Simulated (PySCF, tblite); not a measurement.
# Si₁₉H₃₀O: electronic excitations, NMR shifts

Aim: compute the electronic excitations, NMR shifts of Si₁₉H₃₀O.

Programs: tblite 0.8.0 and PySCF 2.14.0, with routines of our own; each step states its level. All values are computed. Atoms count from 0.

## 1. The system as given

50 atoms, charge 0, multiplicity 1; geometry from: force field, distance geometry or constructed start.

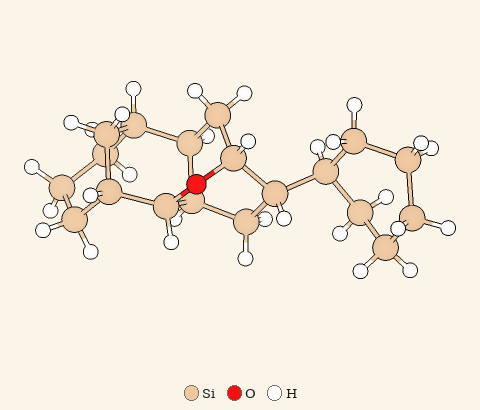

The starting geometry (silicon light orange, oxygen red, hydrogen white).

## 2. Optimising the geometry with GFN2-xTB

Job settings and geometry (Å):

```
{"job": {"kind": "relax", "xc": "GFN2-xTB", "basis": "xTB"}, "charge": 0, "multiplicity": 1}
Si     0.413800     1.461200     1.116800
Si     0.405500     1.419900    -1.127200
Si     0.356200    -0.691100    -1.868400
Si     2.110800    -1.739700    -0.988400
Si     2.312400    -3.813200    -1.846100
Si     2.461500    -4.063900    -4.078400
Si    -1.366400    -1.845800     1.107500
Si    -1.398300    -1.868800    -1.126700
Si    -1.321200    -3.966600    -1.927600
Si    -1.316400    -3.984300    -4.164600
Si     0.520400    -4.980000    -1.167600
Si     0.579000    -4.791600    -5.039100
Si    -1.307800     2.704900     4.166400
Si    -1.250000     2.735000     1.921000
Si     0.495000    -0.713800     1.609600
Si    -1.163300     4.818600     1.113400
Si     0.453200     6.011800     4.258000
Si     0.447900     6.068200     2.020500
Si    -1.169500     4.727800     5.109800
O      1.884400    -1.418700     0.752600
H      1.625800     2.074700     1.552300
H      1.552400     2.099700    -1.631800
H     -0.692000     2.165900    -1.626100
H      0.330400    -0.679700    -3.298400
H      3.203500    -0.893300    -1.335500
H      3.441200    -4.533000    -1.347600
H      2.868100    -2.826200    -4.667700
H      3.539200    -4.949600    -4.381600
H     -2.611200    -1.359500     1.609000
H     -1.314900    -3.178000     1.626900
H     -2.602500    -1.252100    -1.581600
H     -2.472600    -4.676000    -1.463700
H     -1.556500    -2.667100    -4.663500
H     -2.425400    -4.735200    -4.644800
H      0.499600    -5.077100     0.253400
H      0.591700    -6.325300    -1.625800
H      0.620200    -4.497800    -6.440100
H      0.551200    -6.213900    -5.007000
H     -0.255000     1.866300     4.654000
H     -2.495100     2.047800     4.604800
H     -2.478200     2.156700     1.471100
H      0.639700    -0.800200     3.028600
H     -0.989100     4.773300    -0.313100
H     -2.424000     5.456400     1.272500
H      0.344100     7.335600     4.781700
H      1.721600     5.564600     4.725100
H      0.329800     7.421100     1.572500
H      1.722600     5.668900     1.524200
H     -2.422400     5.396900     4.996300
H     -0.986100     4.590000     6.518400
```

Started as:

```
$ OMP_NUM_THREADS=2 python large_run.py task.json out
```

The driver reads the jobs from task.json and runs them one after another.

Standard output:

```text
step      E/eV     max force
  0   -1413.64435    2.597
  1   -1414.25076    1.665
  2   -1415.25992    2.694
  3   -1415.51183    1.749
  4   -1415.91544    0.800
  5   -1415.98448    0.661
  6   -1416.08671    0.610
  7   -1416.17240    0.811
  8   -1416.28738    0.784
  9   -1416.37671    0.810
 10   -1416.43085    0.653
 11   -1416.47132    0.447
 12   -1416.50544    0.489
 13   -1416.52961    0.424
 14   -1416.54917    0.331
 15   -1416.56425    0.336
 16   -1416.57983    0.281
 17   -1416.59194    0.265
 18   -1416.60355    0.297
 19   -1416.61258    0.222
 20   -1416.61868    0.125
 21   -1416.62300    0.118
 22   -1416.62674    0.132
 23   -1416.63015    0.127
 24   -1416.63328    0.139
 25   -1416.63626    0.115
 26   -1416.63938    0.125
 27   -1416.64243    0.133
 28   -1416.64514    0.117
 29   -1416.64770    0.112
 30   -1416.65034    0.135
 31   -1416.65298    0.127
 32   -1416.65563    0.111
 33   -1416.65841    0.115
 34   -1416.66158    0.143
 35   -1416.66515    0.155
 36   -1416.66883    0.179
 37   -1416.67254    0.175
 38   -1416.67626    0.146
 39   -1416.67948    0.122
 40   -1416.68190    0.096
 41   -1416.68392    0.113
 42   -1416.68607    0.135
 43   -1416.68853    0.136
 44   -1416.69087    0.095
 45   -1416.69260    0.070
 46   -1416.69381    0.076
 47   -1416.69483    0.088
 48   -1416.69579    0.065
 49   -1416.69670    0.069
 50   -1416.69764    0.065
 51   -1416.69873    0.088
 52   -1416.69986    0.091
 53   -1416.70077    0.055
 54   -1416.70140    0.046
 55   -1416.70190    0.048
 56   -1416.70239    0.053
 57   -1416.70284    0.040
 58   -1416.70319    0.031
 59   -1416.70350    0.041
 60   -1416.70384    0.050
 61   -1416.70424    0.043
 62   -1416.70466    0.034
 63   -1416.70503    0.031
 64   -1416.70534    0.034
 65   -1416.70562    0.035
 66   -1416.70589    0.029
 67   -1416.70617    0.033
 68   -1416.70646    0.032
 69   -1416.70679    0.031
 70   -1416.70716    0.037
 71   -1416.70753    0.042
 72   -1416.70789    0.041
 73   -1416.70830    0.041
 74   -1416.70875    0.035
 75   -1416.70917    0.030
 76   -1416.70950    0.031
 77   -1416.70982    0.033
 78   -1416.71025    0.043
 79   -1416.71089    0.057
 80   -1416.71166    0.059
 81   -1416.71232    0.044
 82   -1416.71274    0.033
 83   -1416.71307    0.030
 84   -1416.71349    0.038
 85   -1416.71403    0.050
 86   -1416.71468    0.062
 87   -1416.71541    0.059
 88   -1416.71619    0.048
 89   -1416.71699    0.054
 90   -1416.71769    0.056
 91   -1416.71823    0.040
 92   -1416.71865    0.038
 93   -1416.71910    0.052
 94   -1416.71973    0.061
 95   -1416.72060    0.062
 96   -1416.72162    0.059
 97   -1416.72250    0.053
 98   -1416.72308    0.038
 99   -1416.72349    0.040
100   -1416.72394    0.043
101   -1416.72457    0.052
102   -1416.72550    0.068
103   -1416.72665    0.065
104   -1416.72769    0.064
105   -1416.72839    0.039
106   -1416.72879    0.041
107   -1416.72916    0.035
108   -1416.72963    0.054
109   -1416.73034    0.084
110   -1416.73130    0.098
111   -1416.73239    0.085
112   -1416.73328    0.052
113   -1416.73386    0.038
114   -1416.73428    0.042
115   -1416.73466    0.042
116   -1416.73514    0.043
117   -1416.73574    0.051
118   -1416.73645    0.052
119   -1416.73721    0.051
120   -1416.73794    0.045
121   -1416.73852    0.040
122   -1416.73897    0.037
123   -1416.73938    0.042
124   -1416.73980    0.043
125   -1416.74025    0.050
126   -1416.74076    0.068
127   -1416.74135    0.074
128   -1416.74200    0.063
129   -1416.74259    0.035
130   -1416.74298    0.026
131   -1416.74324    0.023
132   -1416.74351    0.035
133   -1416.74391    0.045
134   -1416.74453    0.053
135   -1416.74528    0.053
136   -1416.74586    0.045
137   -1416.74617    0.027
138   -1416.74637    0.024
139   -1416.74658    0.029
140   -1416.74694    0.046
141   -1416.74739    0.051
142   -1416.74790    0.042
143   -1416.74844    0.039
144   -1416.74891    0.032
145   -1416.74925    0.029
146   -1416.74953    0.025
147   -1416.74980    0.030
148   -1416.75010    0.030
149   -1416.75042    0.031
150   -1416.75075    0.036
151   -1416.75108    0.037
152   -1416.75141    0.035
153   -1416.75174    0.040
154   -1416.75209    0.041
155   -1416.75244    0.039
156   -1416.75275    0.034
157   -1416.75301    0.030
158   -1416.75322    0.029
159   -1416.75342    0.029
160   -1416.75366    0.032
161   -1416.75396    0.031
162   -1416.75432    0.037
163   -1416.75469    0.038
164   -1416.75499    0.034
165   -1416.75522    0.023
166   -1416.75541    0.027
167   -1416.75561    0.032
168   -1416.75585    0.036
169   -1416.75616    0.034
170   -1416.75654    0.042
171   -1416.75687    0.033
172   -1416.75708    0.020
173   -1416.75720    0.017
```

Step by step:

```
step  energy from step 0 (eV)  largest force (eV/Å)
   0                   0.0000                2.5973
   1                  -0.6064                1.6646
   2                  -1.6156                2.6935
   3                  -1.8675                1.7484
   4                  -2.2711                0.7999
   5                  -2.3401                0.6614
   6                  -2.4424                0.6100
   7                  -2.5280                0.8109
   8                  -2.6430                0.7842
  22                  -2.9824                0.1327
  37                  -3.0282                0.1754
  51                  -3.0544                0.0874
  66                  -3.0615                0.0296
  81                  -3.0680                0.0442
  95                  -3.0763                0.0623
 110                  -3.0869                0.0984
 125                  -3.0959                0.0500
 139                  -3.1022                0.0294
 154                  -3.1077                0.0407
 169                  -3.1118                0.0347
 170                  -3.1122                0.0424
 171                  -3.1125                0.0322
 172                  -3.1127                0.0203
 173                  -3.1128                0.0168
```

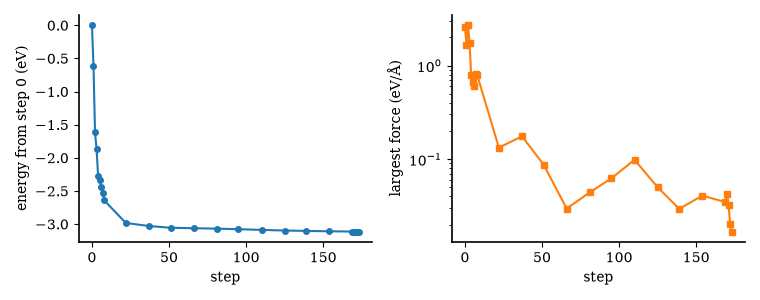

Energy and force, step by step.

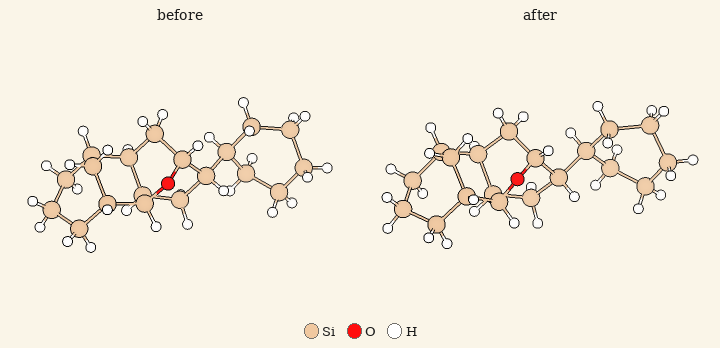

Before and after, at one scale.

Distances of close pairs at the start and the end, largest changes first:

```
    bond  before (Å)  after (Å)  change (Å)
 Si2–Si7       2.240      2.378      +0.139
 Si3–O19       1.785      1.649      -0.135
Si14–O19       1.778      1.644      -0.134
 Si6–Si7       2.235      2.354      +0.120
Si0–Si14       2.232      2.349      +0.117
 Si7–Si8       2.247      2.363      +0.116
 Si2–Si3       2.225      2.341      +0.115
 Si0–Si1       2.244      2.359      +0.115
```

The next job starts from the end point, and lists it.

## 3. Electronic excitations: TDA PBE0/6-31G*

Job settings and geometry (Å):

```
{"job": {"kind": "uv", "basis": "6-31G*", "grid": 1, "kgrid": 0, "vcut": 1.5, "nstates": 6, "ntriplets": 2, "tda": true, "delta": [], "pop": true, "xc": "PBE0"}, "charge": 0, "multiplicity": 1}
Si     0.303317     1.626554     0.648618
Si    -0.059208     1.636346    -1.682649
Si     0.041219    -0.604511    -2.383900
Si     1.873753    -1.559228    -1.284207
Si     2.239728    -3.851429    -1.511337
Si     2.746797    -4.341090    -3.740735
Si    -1.719273    -1.599444     0.752862
Si    -1.783187    -1.901683    -1.581172
Si    -1.503341    -4.163945    -2.202191
Si    -1.077463    -4.472288    -4.487748
Si     0.279225    -4.995444    -0.919580
Si     1.031082    -5.340870    -4.946522
Si    -0.760586     2.591450     4.282522
Si    -1.128077     2.897083     1.991528
Si     0.319168    -0.631223     1.296613
Si    -1.236402     5.163032     1.433149
Si     0.606462     6.160629     4.735327
Si     0.386040     6.487356     2.438989
Si    -0.830468     4.529133     5.566415
O      1.370169    -1.376475     0.275765
H      1.635625     2.256071     0.852947
H      0.890688     2.489545    -2.419628
H     -1.365121     2.246468    -1.994158
H      0.214600    -0.802017    -3.842863
H      3.095160    -0.731820    -1.318429
H      3.362126    -4.335720    -0.676039
H      3.104001    -3.084881    -4.424347
H      3.976892    -5.134698    -3.855713
H     -2.773939    -0.706568     1.267866
H     -2.019234    -2.876836     1.420923
H     -3.046242    -1.371358    -2.140915
H     -2.739366    -4.903273    -1.861195
H     -1.195291    -3.155181    -5.137141
H     -2.143881    -5.250360    -5.134472
H     -0.021612    -4.875090     0.514475
H      0.427393    -6.448870    -1.104036
H      1.308126    -5.333548    -6.390853
H      1.011274    -6.780458    -4.634575
H      0.591281     2.012099     4.405656
H     -1.615810     1.518817     4.810843
H     -2.473201     2.340087     1.707813
H      0.935919    -0.938818     2.593394
H     -1.197029     5.297225    -0.030470
H     -2.558140     5.715424     1.775359
H      0.470598     7.429695     5.465682
H      1.991025     5.760384     5.035904
H      0.203385     7.914613     2.139437
H      1.667219     6.179026     1.783742
H     -2.206843     5.056507     5.511537
H     -0.625272     4.282842     7.001540
```

With the program's defaults for keys left out, this is: TDA PBE0/6-31G*, vertical, gas phase, core orbitals frozen in the response, virtual orbitals cut by energy.

Standard output:

```text
start: PBE on a coarse grid of 48293 points
cycle   1  E = -5590.7453289135  dE =  1.020e+00  |g| = 8.942e-01  |ddm| = 6.701e+00
cycle   2  E = -5588.7110883211  dE =  2.034e+00  |g| = 2.963e+00  |ddm| = 8.004e+00
cycle   3  E = -5590.8878951055  dE = -2.177e+00  |g| = 2.440e-01  |ddm| = 7.620e+00
cycle   4  E = -5590.8822142326  dE =  5.681e-03  |g| = 2.744e-01  |ddm| = 1.287e+00
cycle   5  E = -5590.9152641154  dE = -3.305e-02  |g| = 4.850e-02  |ddm| = 6.843e-01
cycle   6  E = -5590.9160779406  dE = -8.138e-04  |g| = 1.439e-02  |ddm| = 1.182e-01
cycle   7  E = -5590.9161503392  dE = -7.240e-05  |g| = 4.684e-03  |ddm| = 3.474e-02
final grid: 186931 points
cycle   8  E = -5591.0925835505  dE = -1.329e-02  |g| = 4.876e-02  |ddm| = 4.958e-01
cycle   9  E = -5591.0919133864  dE =  6.702e-04  |g| = 7.589e-02  |ddm| = 1.901e-01
cycle  10  E = -5591.0932082517  dE = -1.295e-03  |g| = 7.166e-03  |ddm| = 1.133e-01
cycle  11  E = -5591.0932148395  dE = -6.588e-06  |g| = 4.351e-03  |ddm| = 1.767e-02
cycle  12  E = -5591.0932180749  dE = -3.235e-06  |g| = 5.952e-04  |ddm| = 9.489e-03
cycle  13  E = -5591.0932194290  dE = -1.354e-06  |g| = 2.814e-04  |ddm| = 1.717e-03
cycle  14  E = -5591.0932199144  dE = -4.854e-07  |g| = 4.350e-05  |ddm| = 6.319e-04
converged SCF energy = -5591.0932199144

Static polarisability (au): isotropic 528.907, principal 415.838 450.173 720.709

Singlet excitations
state   eV       nm        f      main configurations
  1   4.5497    272.5   0.01602   H->L 0.91
  2   4.7606    260.4   0.00758   H->L+1 0.81
  3   4.8174    257.4   0.01190   H-1->L 0.82
  4   4.8960    253.2   0.00187   H->L+2 0.82
  5   5.0449    245.8   0.00404   H-1->L+1 0.77
  6   5.1181    242.2   0.02676   H-2->L 0.45, H-1->L+2 0.26, H->L+3 0.12

Triplet excitations (Tamm-Dancoff, eV): 4.1927 4.4125
```

It took 1.8 min on 2 threads of Intel Xeon Platinum 8488C, shared host; peak memory 1.4 GiB.

Frontier orbitals and where they lie:

```
orbital     eV                          atoms
 HOMO−4  -7.71   Si10 13 %, Si8 13 %, Si9 8 %
 HOMO−3  -7.64  Si7 14 %, Si11 12 %, Si9 12 %
 HOMO−2  -7.56   Si1 17 %, Si2 12 %, Si0 11 %
 HOMO−1  -7.27   Si2 22 %, O19 18 %, Si3 15 %
   HOMO  -6.96  O19 15 %, Si0 15 %, Si14 11 %
   LUMO  -1.48  Si0 13 %, Si3 13 %, Si13 10 %
 LUMO+1  -1.28  Si14 20 %, Si7 13 %, Si8 11 %
 LUMO+2  -1.20   Si2 11 %, Si3 11 %, Si1 10 %
 LUMO+3  -0.98    Si1 10 %, Si2 10 %, Si0 8 %
```

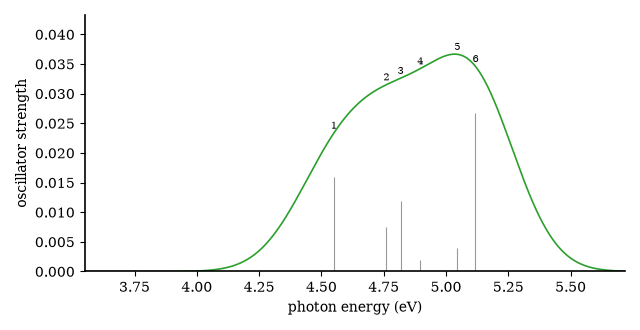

Absorption spectrum from the 6 singlet states computed; above the last one it falls off for lack of states. Lines are broadened to a width of 0.40 eV (Gaussian).

Ground-state properties from the same run:

```
           property  computed
  dipole moment (D)      0.26
polarisability (Å³)     78.38
 HOMO–LUMO gap (eV)      5.48
      −ε(HOMO) (eV)      6.96
```

(Continued in part 2 of 2.)
